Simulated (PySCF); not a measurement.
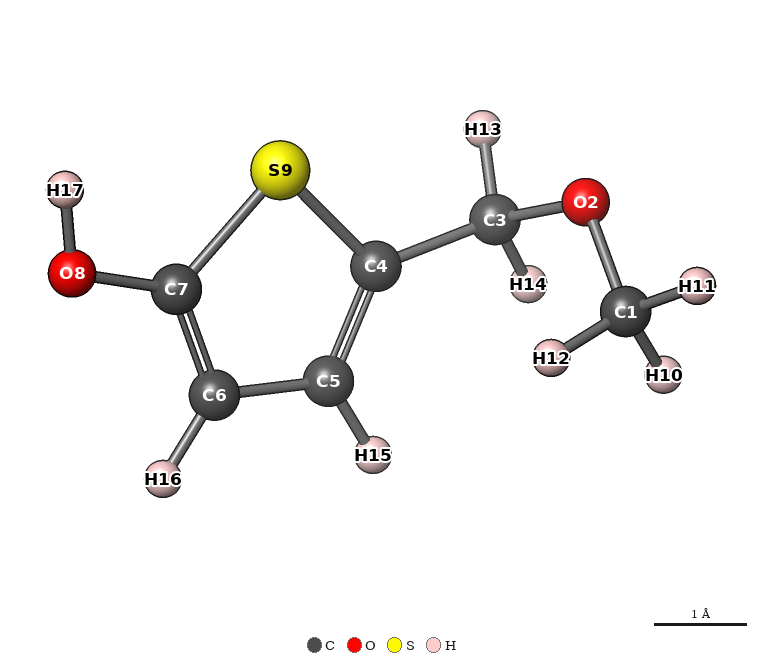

Numbered structure. Geometry: an end point of a reaction path computed with GFN2-xTB.

Give the bond lengths. Leave out bonds to hydrogen.

```
 bond  length (Å)     order
C1–O2       1.405    single
O2–C3       1.413    single
C3–C4       1.495    single
C4–C5       1.358  aromatic
C4–S9       1.741  aromatic
C5–C6       1.415  aromatic
C6–C7       1.359  aromatic
C7–O8       1.348    single
C7–S9       1.742  aromatic
```

Time and hardware: the PBE0/pcSseg-1 NMR shielding run behind this (17 atoms in its input) needed 32 s of wall time on one thread (processor not recorded).
